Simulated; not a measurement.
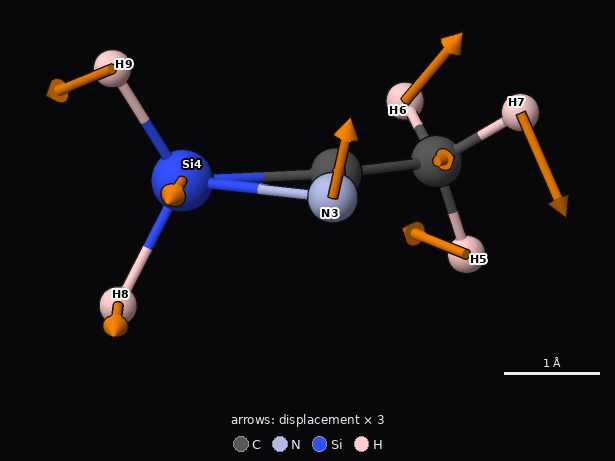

This is a relaxation of C$_{2}$H$_{5}$NSi (coarse preliminary run). The starting structure is drawn; orange arrows show the displacements, 3 times their true length. The two geometries are superimposed by the best rigid fit.

A ball-and-stick model, seen at a tilt.

The start comes from a force field.

Theory: RKS PBE-D4/def2-SVP. Set-up: force threshold 0.03 eV/Å; at most 200 steps.

Question: What happened in the run?

Answer: An H atom moves most after the best rigid fit: 0.41 Å. By element the largest moves are H 0.41 Å, N 0.31 Å, Si 0.20 Å, C 0.10 Å. Among the contacts that change: C–Si 1.681 → 1.817 Å, C–C 1.396 → 1.487 Å, N–Si 1.770 → 1.847 Å, C–H 1.161 → 1.109 Å. Among the angles between lasting bonds that change: N–Si–H 105.9° → 116.4°, N–Si–H 109.4° → 116.3°, H–C–H 105.8° → 109.8°. Among other motions, torsion angles change about C–C by about 35°. Over 7 accepted moves (8 points after the start) the energy falls by 0.750 eV. Largest force component: 3.8 eV/Å at the start, 0.016 eV/Å at the end. The line search rejected the trial step at point 4 of the run, counted from 0.

The run behind this (9 atoms in its input) took 14 s of wall time on 2 threads of Arm Neoverse V1. Command: `dft run in.yaml --threads 2 --pin off --events-out ev --progress --plain --max-ram 4352MiB`. The host was shared, and the program was a development build.
